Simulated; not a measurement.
# Layer-resolved density of states of Sc₂CF₂ MXene under Ta₂CO₂ MXene

The density of states of Sc₂CF₂ MXene under Ta₂CO₂ MXene, projected onto the atoms of each layer (PBE-D3(BJ), 18 × 18 k-points in the plane). Symbols along the top name the layers, the dashed line is the Fermi level. The brightest or darkest 1 % of values share one colour.

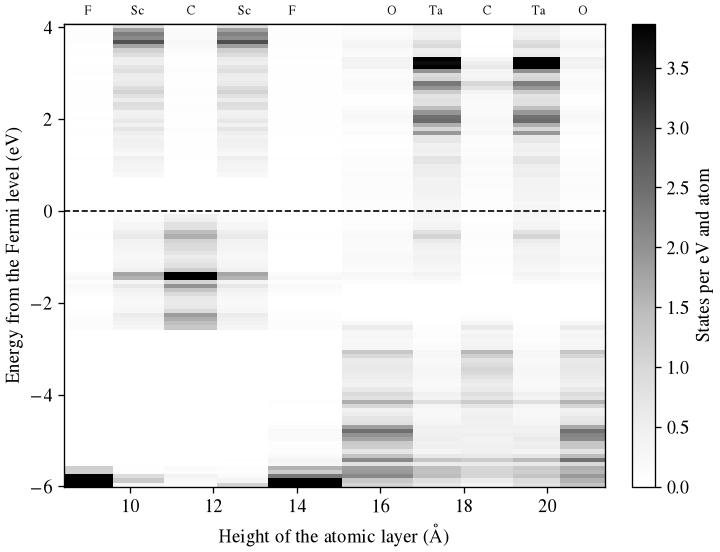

Within 1 eV of the Fermi level the Ta layers at 17.3 and 19.8 Å have the most states, 0.46 per eV and atom, and the F layers at 9.0 and 13.9 Å the fewest, 0.01. Only some of the empty bands were computed, so the map stops below the last of them and may lack states near its top. Spin–orbit coupling is left out. Both sheets share one cell in the plane, so at least one of them is strained.

The run (SCF, bands and DOS, PBE-D3(BJ), ScTaCOF, 10 atoms, k-mesh 18×18×1, cutoff 420 eV) took 47 s on 4 threads of Arm Neoverse V2, shared host.
